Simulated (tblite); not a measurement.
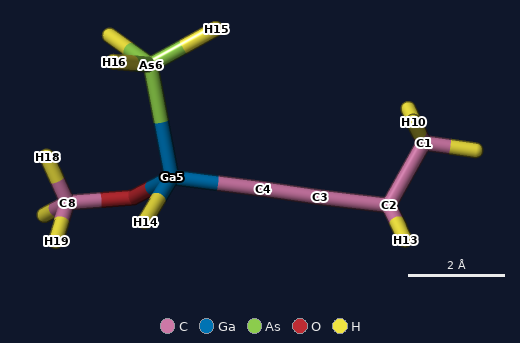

**Figure 1.** The starting structure (stick view, seen at a tilt; atoms are numbered from 1 in the order of the input). Sticks mark near contacts.

## Run report: C₅H₁₂AsGaO, geometry relaxation (part 1 of 4)

The run: geometry relaxation of C₅H₁₂AsGaO. Method and program: GFN2-xTB geometry optimisation, gas phase (tblite 0.8.0).

It belongs to a series of runs on one base structure; here: H on Ga replaced by OCH3.

## What the program printed
```
step      E/eV     max force
  0    -662.32803    1.930
  1    -662.52262    1.682
  2    -662.87352    2.826
  3    -663.03757    5.513
  4    -663.30288    0.807
  5    -663.41885    0.589
  6    -663.46318    0.610
  7    -663.49279    0.393
  8    -663.50794    0.350
  9    -663.52242    0.297
 10    -663.53791    0.356
 11    -663.55608    0.376
 12    -663.57440    0.304
 13    -663.59188    0.335
 14    -663.60727    0.349
 15    -663.61934    0.330
 16    -663.62912    0.257
 17    -663.63843    0.250
 18    -663.64790    0.262
 19    -663.65585    0.231
 20    -663.66034    0.144
 21    -663.66254    0.124
 22    -663.66394    0.128
 23    -663.66526    0.138
 24    -663.66694    0.165
 25    -663.66922    0.140
 26    -663.67211    0.171
 27    -663.67545    0.141
 28    -663.67927    0.203
 29    -663.68359    0.257
 30    -663.68814    0.226
 31    -663.69231    0.141
 32    -663.69545    0.112
 33    -663.69798    0.171
 34    -663.70125    0.202
 35    -663.70566    0.163
 36    -663.71060    0.177
 37    -663.71555    0.156
 38    -663.72074    0.197
 39    -663.72556    0.211
 40    -663.72837    0.327
 41    -663.73321    0.120
 42    -663.73558    0.100
 43    -663.73713    0.106
 44    -663.73871    0.114
 45    -663.74067    0.094
 46    -663.74228    0.073
 47    -663.74352    0.065
 48    -663.74467    0.075
 49    -663.74587    0.085
 50    -663.74710    0.090
 51    -663.74848    0.093
 52    -663.74999    0.130
 53    -663.75245    0.138
 54    -663.75735    0.136
 55    -663.76332    0.187
 56    -663.76673    0.326
 57    -663.76752    0.266
 58    -663.77419    0.114
 59    -663.77709    0.100
 60    -663.78234    0.148
 61    -663.78415    0.147
 62    -663.78826    0.106
 63    -663.79014    0.124
 64    -663.79189    0.135
 65    -663.79370    0.104
 66    -663.79620    0.133
 67    -663.79943    0.132
 68    -663.80303    0.188
 69    -663.80686    0.191
 70    -663.80990    0.135
 71    -663.81386    0.110
 72    -663.81673    0.126
 73    -663.81882    0.092
 74    -663.82009    0.111
 75    -663.82122    0.064
 76    -663.82208    0.053
 77    -663.82287    0.046
 78    -663.82319    0.056
 79    -663.82361    0.043
 80    -663.82389    0.041
 81    -663.82419    0.042
 82    -663.82449    0.040
 83    -663.82480    0.049
 84    -663.82511    0.043
 85    -663.82548    0.041
 86    -663.82596    0.056
 87    -663.82666    0.075
 88    -663.82766    0.078
 89    -663.82893    0.075
 90    -663.83029    0.086
 91    -663.83165    0.082
 92    -663.83305    0.101
 93    -663.83445    0.110
 94    -663.83563    0.075
 95    -663.83655    0.114
 96    -663.83726    0.075
 97    -663.83797    0.055
 98    -663.83876    0.081
 99    -663.83947    0.137
100    -663.84023    0.136
101    -663.84106    0.093
102    -663.84191    0.074
103    -663.84281    0.098
104    -663.84365    0.069
105    -663.84457    0.096
106    -663.84533    0.050
107    -663.84595    0.088
108    -663.84645    0.053
109    -663.84704    0.103
110    -663.84761    0.043
111    -663.84792    0.046
112    -663.84811    0.038
113    -663.84828    0.035
114    -663.84854    0.039
115    -663.84896    0.058
116    -663.84951    0.066
117    -663.85014    0.054
118    -663.85077    0.055
119    -663.85138    0.074
120    -663.85193    0.076
121    -663.85258    0.075
122    -663.85311    0.056
123    -663.85347    0.040
124    -663.85370    0.037
125    -663.85398    0.041
126    -663.85427    0.047
127    -663.85459    0.045
128    -663.85489    0.033
129    -663.85514    0.036
130    -663.85533    0.034
131    -663.85549    0.028
132    -663.85564    0.026
133    -663.85579    0.029
134    -663.85598    0.039
135    -663.85623    0.041
136    -663.85657    0.044
137    -663.85704    0.051
138    -663.85768    0.062
139    -663.85842    0.079
140    -663.85913    0.060
141    -663.85970    0.045
142    -663.86011    0.070
143    -663.86061    0.081
144    -663.86131    0.084
145    -663.86195    0.062
146    -663.86254    0.056
147    -663.86311    0.051
148    -663.86363    0.054
149    -663.86413    0.049
150    -663.86452    0.035
151    -663.86480    0.028
152    -663.86495    0.051
153    -663.86519    0.044
154    -663.86547    0.039
155    -663.86570    0.048
156    -663.86590    0.057
157    -663.86618    0.076
158    -663.86656    0.083
159    -663.86721    0.059
160    -663.86803    0.039
161    -663.86852    0.073
162    -663.86882    0.085
163    -663.86928    0.090
164    -663.87006    0.055
165    -663.87068    0.047
166    -663.87133    0.045
167    -663.87208    0.054
168    -663.87303    0.056
169    -663.87340    0.045
170    -663.87388    0.055
171    -663.87428    0.043
172    -663.87485    0.033
173    -663.87508    0.030
174    -663.87532    0.024
175    -663.87542    0.032
176    -663.87551    0.029
177    -663.87561    0.030
178    -663.87572    0.028
179    -663.87587    0.037
180    -663.87611    0.040
181    -663.87644    0.036
182    -663.87680    0.041
183    -663.87719    0.043
184    -663.87756    0.047
185    -663.87787    0.046
186    -663.87816    0.045
187    -663.87835    0.051
188    -663.87842    0.028
189    -663.87855    0.019
190    -663.87862    0.025
191    -663.87869    0.027
192    -663.87876    0.026
193    -663.87885    0.023
194    -663.87898    0.025
195    -663.87911    0.021
196    -663.87923    0.022
197    -663.87934    0.025
198    -663.87948    0.033
199    -663.87965    0.036
200    -663.87983    0.031
201    -663.88000    0.025
202    -663.88013    0.035
203    -663.88023    0.028
204    -663.88032    0.022
205    -663.88038    0.013
206    -663.88043    0.013
207    -663.88048    0.021
208    -663.88053    0.016
209    -663.88057    0.014
210    -663.88060    0.013
211    -663.88063    0.013
212    -663.88066    0.016
213    -663.88073    0.024
214    -663.88084    0.042
215    -663.88099    0.032
216    -663.88119    0.034
217    -663.88143    0.040
218    -663.88169    0.057
219    -663.88197    0.054
220    -663.88224    0.032
221    -663.88243    0.021
222    -663.88251    0.023
223    -663.88257    0.022
224    -663.88260    0.017
225    -663.88264    0.010
226    -663.88266    0.012
227    -663.88268    0.009
```

## Trajectory as extended XYZ (Å, eV, eV/Å), 41 of the 228 frames kept, from step=0 to step=227
```
20
Properties=species:S:1:pos:R:3:forces:R:3 step=0 energy=-662.32803
C     3.6587    1.3862   -0.1967   -0.1970   0.7500  -0.3080
C     3.2886    0.1477    0.5954    0.3820  -0.5250   0.8080
C     1.8494   -0.0548    0.6362   -0.0910  -0.0310  -0.0480
C     0.6449   -0.2019    0.6460    0.2760   0.2670  -0.1810
Ga   -1.2851   -0.4582    0.6907    0.9410  -1.4170   0.9120
As   -2.3530    1.4302   -0.4639    0.3220  -0.5700   0.3970
O    -1.7116   -2.0256   -0.1909    0.0460   0.7750   0.2090
C    -3.0407   -2.3529    0.0965   -0.3560  -0.8030  -0.0800
H     3.2996    1.2866   -1.2430    0.2170   0.1690   0.6430
H     3.1854    2.2886    0.2689    0.4250  -0.6960  -0.4880
H     4.7496    1.5186   -0.2077   -0.3790   0.0300  -0.0200
H     3.7665   -0.7498    0.1443   -0.2170   0.4220   0.2750
H     3.6605    0.2511    1.6560   -0.2500  -0.1490  -0.8680
H    -1.7864   -0.5167    2.2086   -0.1910   0.1800  -0.3510
H    -1.2382    2.4313   -0.9311   -1.3640  -0.2090  -0.0110
H    -3.3229    2.1428    0.5482    0.3700   0.1480  -1.2920
H    -3.1413    0.8882   -1.6892    0.1620   1.1600   0.4760
H    -3.7402   -1.5744   -0.2771   -0.0640  -0.0290   0.2480
H    -3.1963   -2.5281    1.1868   -0.1060   0.2200  -0.4810
H    -3.2925   -3.2982   -0.4304    0.0730   0.3060   0.1590
20
Properties=species:S:1:pos:R:3:forces:R:3 step=6 energy=-663.46318
C     3.6632    1.3846   -0.1935    0.0510   0.4900  -0.2560
C     3.3055    0.1486    0.6022    0.4570  -0.2100   0.2720
C     1.8890   -0.0617    0.6376   -0.4590  -0.0400  -0.0030
C     0.6815   -0.1510    0.6030    0.6080   0.0390  -0.0250
Ga   -1.0950   -0.7256    0.8876   -0.1710  -0.1950   0.1560
As   -2.2790    1.2722   -0.3687   -0.1440   0.1420  -0.1240
O    -1.7484   -1.9576   -0.1781    0.1500  -0.2710  -0.1440
C    -3.0643   -2.3690    0.0776   -0.2600  -0.2150   0.1010
H     3.3041    1.3028   -1.2177    0.0250  -0.0630  -0.0180
H     3.2028    2.2725    0.2402    0.0180  -0.0470   0.0490
H     4.7389    1.5335   -0.2128    0.0770  -0.0120  -0.0080
H     3.7675   -0.7379    0.1628    0.1240  -0.0470  -0.0610
H     3.6656    0.2383    1.6335    0.0600   0.0320  -0.0270
H    -1.8456   -0.4814    2.1883   -0.1440  -0.0430   0.4080
H    -1.5305    2.4119   -0.9470    0.0030   0.1280  -0.0730
H    -3.2594    2.1977    0.2641   -0.1140   0.1470  -0.0590
H    -3.1146    1.1529   -1.5933   -0.0840   0.0760  -0.0640
H    -3.7731   -1.5934   -0.2412   -0.1940   0.0380  -0.1910
H    -3.2344   -2.5160    1.1525   -0.0750  -0.1580   0.0420
H    -3.2790   -3.3108   -0.4494    0.0730   0.2120   0.0250
20
Properties=species:S:1:pos:R:3:forces:R:3 step=11 energy=-663.55608
C     3.6830    1.4051   -0.2034    0.0440  -0.1920   0.0960
C     3.3544    0.1491    0.6057   -0.1950   0.0510  -0.0940
C     1.9210   -0.0642    0.6423    0.1260  -0.0400   0.0190
C     0.7158   -0.1648    0.6075   -0.2660  -0.2070   0.1660
Ga   -1.0958   -0.7881    0.9422    0.2040   0.1480   0.0680
As   -2.3104    1.3086   -0.3900   -0.0090  -0.0750   0.0410
O    -1.7549   -2.0121   -0.1712   -0.0780   0.1510   0.2500
C    -3.0968   -2.3808    0.0824    0.1120   0.0040  -0.0860
H     3.3150    1.2974   -1.2180   -0.0080   0.0160  -0.0960
H     3.2100    2.2711    0.2465   -0.0070   0.1000   0.0290
H     4.7564    1.5518   -0.2271    0.1280   0.0920  -0.0370
H     3.8129   -0.7350    0.1563    0.1160   0.0290  -0.0080
H     3.7040    0.2468    1.6345    0.1370   0.0270   0.0420
H    -1.8767   -0.5021    2.2816    0.1350  -0.1280  -0.1280
H    -1.5531    2.4447   -0.9693   -0.0010   0.1030  -0.0700
H    -3.2910    2.2474    0.2242   -0.1090   0.1410  -0.0360
H    -3.1452    1.1958   -1.6164   -0.0700   0.0670  -0.0810
H    -3.8020   -1.6076   -0.2709    0.0680  -0.0100   0.0640
H    -3.2662   -2.5530    1.1526   -0.1580  -0.0040  -0.0130
H    -3.2856   -3.2994   -0.4619   -0.1680  -0.2750  -0.1260
20
Properties=species:S:1:pos:R:3:forces:R:3 step=17 energy=-663.63843
C     3.7136    1.4175   -0.2120   -0.0390  -0.1320   0.0760
C     3.3956    0.1542    0.6023   -0.0120   0.1030  -0.1040
C     1.9599   -0.0965    0.6622    0.2470   0.0020   0.0400
C     0.7590   -0.2589    0.6868    0.0910  -0.0760   0.0790
Ga   -1.0606   -0.8279    1.0359   -0.0500  -0.0230  -0.2200
As   -2.3740    1.3711   -0.4197   -0.0030   0.0760   0.0310
O    -1.7843   -2.0213   -0.0629   -0.0890  -0.1030   0.0170
C    -3.1339   -2.4282    0.0717   -0.0120   0.1270   0.0520
H     3.3391    1.3028   -1.2286    0.0230   0.0680   0.0570
H     3.2353    2.2807    0.2482    0.0180  -0.0040  -0.0760
H     4.7903    1.5921   -0.2504   -0.1280  -0.0610   0.0250
H     3.8937   -0.7111    0.1503   -0.0860   0.0310   0.0050
H     3.7805    0.2641    1.6225   -0.0710   0.0060  -0.0370
H    -1.8458   -0.5805    2.3456    0.0460   0.0530   0.1090
H    -1.5977    2.5062   -1.0162   -0.0670  -0.0600   0.0200
H    -3.3610    2.3556    0.1478    0.0280  -0.0030  -0.0500
H    -3.2018    1.2780   -1.6648    0.0180   0.0100   0.0130
H    -3.8059   -1.6341   -0.2907   -0.0190  -0.0400  -0.0560
H    -3.3808   -2.6113    1.1242   -0.0920  -0.0910  -0.0040
H    -3.3264   -3.3421   -0.5042    0.1980   0.1160   0.0240
20
Properties=species:S:1:pos:R:3:forces:R:3 step=23 energy=-663.66526
C     3.7164    1.4194   -0.2138   -0.0090   0.0620  -0.0380
C     3.4134    0.1604    0.5972    0.0490   0.0000   0.0170
C     1.9912   -0.1168    0.6807   -0.0220  -0.0070   0.0060
C     0.8005   -0.3293    0.7461    0.0160  -0.0210  -0.0370
Ga   -1.0509   -0.8306    1.0327   -0.0860  -0.0240   0.1050
As   -2.4045    1.4038   -0.4229   -0.0170   0.0280  -0.0090
O    -1.8051   -2.0393   -0.0081    0.0090   0.0180   0.0040
C    -3.1572   -2.4365    0.0764   -0.0210  -0.0330  -0.0280
H     3.3476    1.3188   -1.2318   -0.0200  -0.0230  -0.0110
H     3.2435    2.2897    0.2357   -0.0220  -0.0050   0.0200
H     4.7902    1.5919   -0.2511   -0.0030  -0.0190   0.0090
H     3.9114   -0.7004    0.1414   -0.0060  -0.0150  -0.0080
H     3.8010    0.2761    1.6140    0.0100  -0.0040   0.0100
H    -1.8000   -0.5959    2.3822    0.0780   0.0980  -0.0120
H    -1.6251    2.5237   -1.0337    0.0090  -0.0200   0.0170
H    -3.3888    2.4065    0.1087    0.0040  -0.0010   0.0030
H    -3.2181    1.3094   -1.6797    0.0210  -0.0370   0.0320
H    -3.8174   -1.6463   -0.3124   -0.0110  -0.0210  -0.0170
H    -3.4578   -2.6530    1.1095    0.0060   0.0140  -0.0360
H    -3.2954   -3.3409   -0.5233    0.0150   0.0080  -0.0260
20
Properties=species:S:1:pos:R:3:forces:R:3 step=28 energy=-663.67927
C     3.7091    1.4236   -0.2176   -0.0420  -0.0410   0.0210
C     3.4179    0.1629    0.5989   -0.0430  -0.0100  -0.0220
C     1.9955   -0.1311    0.6964    0.0490  -0.0300  -0.0060
C     0.8150   -0.3998    0.7547    0.0360   0.0270  -0.0400
Ga   -1.0520   -0.8464    1.0734    0.1750   0.0880  -0.0540
As   -2.4204    1.4208   -0.4057    0.0250  -0.0270   0.0510
O    -1.8217   -2.0333    0.0343   -0.0650   0.1010   0.0140
C    -3.1717   -2.4479    0.0538    0.0270  -0.0020   0.0060
H     3.3347    1.3213   -1.2330    0.0110  -0.0410  -0.0250
H     3.2287    2.2896    0.2308    0.0270   0.0280   0.0420
H     4.7851    1.5862   -0.2510   -0.0510   0.0630  -0.0290
H     3.9163   -0.6923    0.1319   -0.0160  -0.0170   0.0210
H     3.8258    0.2837    1.6081   -0.0540  -0.0260  -0.0080
H    -1.7168   -0.5007    2.4233   -0.0670   0.0560   0.1120
H    -1.6320    2.5214   -1.0326    0.0330   0.0060  -0.0060
H    -3.4051    2.4419    0.0875   -0.0140  -0.0020  -0.0010
H    -3.2140    1.2944   -1.6688   -0.0080  -0.0260   0.0030
H    -3.8418   -1.6701   -0.3443    0.0990   0.0080  -0.0720
H    -3.5024   -2.6700    1.0733   -0.0450  -0.1120  -0.0080
H    -3.2555   -3.3435   -0.5657   -0.0770  -0.0440   0.0030
20
Properties=species:S:1:pos:R:3:forces:R:3 step=34 energy=-663.70125
C     3.6830    1.4237   -0.2209    0.0350  -0.0720   0.0350
C     3.4185    0.1558    0.5983    0.0270   0.0560  -0.0710
C     2.0078   -0.1638    0.7085    0.1050   0.0230  -0.0580
C     0.8414   -0.4837    0.7455   -0.0320   0.0480  -0.0610
Ga   -1.0243   -0.8129    1.1179   -0.1900   0.0080   0.0680
As   -2.4280    1.4338   -0.3632    0.0240   0.0670  -0.0070
O    -1.8613   -1.9782    0.1108   -0.0530  -0.0390   0.1050
C    -3.1854   -2.4635    0.0231    0.0350   0.0490  -0.0090
H     3.3112    1.3123   -1.2373   -0.0340   0.0000   0.0390
H     3.2097    2.2916    0.2339   -0.0460  -0.0530  -0.0010
H     4.7558    1.6002   -0.2616    0.0060   0.0340  -0.0340
H     3.9155   -0.6952    0.1227    0.0680   0.0110   0.0290
H     3.8296    0.2826    1.6038    0.0030  -0.0330   0.0110
H    -1.6058   -0.3421    2.4874   -0.0240  -0.0340  -0.0350
H    -1.6221    2.5089   -1.0259   -0.0310  -0.0430   0.0200
H    -3.4261    2.4781    0.0659    0.0340  -0.0390  -0.0300
H    -3.1986    1.2480   -1.6366    0.0190  -0.0060   0.0400
H    -3.8387   -1.6966   -0.4176   -0.0210  -0.0410   0.0210
H    -3.5787   -2.7355    1.0082   -0.0220   0.0210  -0.0400
H    -3.2085   -3.3528   -0.6152    0.0970   0.0430  -0.0220
20
Properties=species:S:1:pos:R:3:forces:R:3 step=40 energy=-663.72837
C     3.6643    1.4097   -0.2210   -0.0990   0.1370  -0.0840
C     3.4319    0.1352    0.5830    0.0410  -0.1530   0.1170
C     2.0193   -0.2024    0.6608   -0.1000  -0.0200   0.0090
C     0.8419   -0.4925    0.6880   -0.0410   0.0720   0.0460
Ga   -1.0390   -0.7286    1.1698    0.1470  -0.0260  -0.0480
As   -2.4059    1.4506   -0.3009    0.0350  -0.1420  -0.0040
O    -1.9343   -1.9162    0.2788    0.2930   0.1250   0.0740
C    -3.1866   -2.4687   -0.0032   -0.1900  -0.0810  -0.0560
H     3.2566    1.2921   -1.2220    0.0230   0.0050  -0.0650
H     3.1555    2.2494    0.2485    0.0120   0.0130   0.0240
H     4.7240    1.6488   -0.3024   -0.0450  -0.1000   0.0630
H     3.9715   -0.7015    0.1320    0.0060  -0.0280  -0.0870
H     3.8120    0.2513    1.6034   -0.0130   0.0620  -0.0020
H    -1.5360   -0.1996    2.5378   -0.0060  -0.0050   0.0520
H    -1.6091    2.4805   -1.0148    0.0650   0.1020  -0.0670
H    -3.4251    2.4861    0.0330   -0.0930   0.1430   0.0690
H    -3.1583    1.1776   -1.5635    0.0210  -0.0590  -0.0280
H    -3.8350   -1.7315   -0.4913   -0.0490   0.0720  -0.0500
H    -3.6830   -2.8068    0.9068   -0.0740  -0.0700   0.0860
H    -3.0699   -3.3225   -0.6751    0.0670  -0.0480  -0.0490
```

The GFN2-xTB geometry optimisation behind this (20 atoms in its input) took 2.1 s of wall time on one thread of Arm Neoverse V1, with a peak memory of 0.18 GiB. The host was shared with other jobs, which can slow a run.
